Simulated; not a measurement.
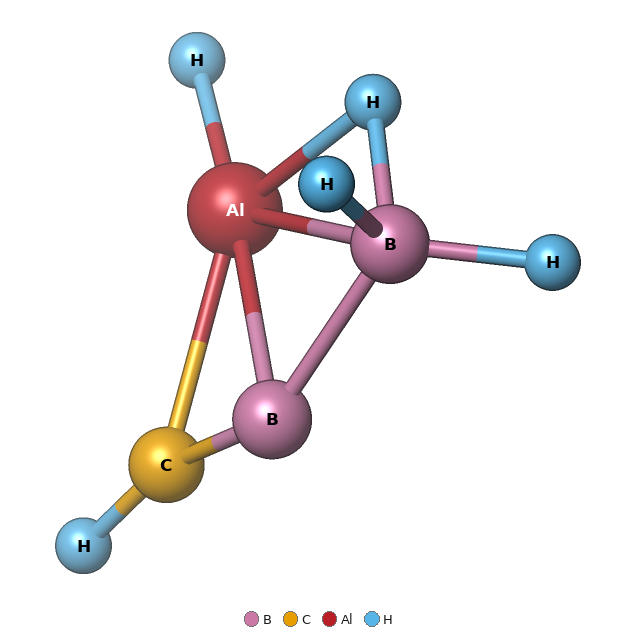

Distant atoms are faded towards the background colour. Computed geometry: PBE0-D4/def2-TZVP optimisation. No frequency run is at hand to confirm it as a minimum.

Question: List the symmetry elements and name the point group.

Answer: It has 1 mirror plane, so the point group is Cs. The group has 2 operations. The geometry is achiral, and symmetry allows a dipole moment.

Time and hardware: the PBE0-D4/def2-TZVP run behind this (9 atoms in its input) took 28 s on 2 threads of Intel Xeon Platinum 8259CL. The host was shared with other jobs. The program was a development build.
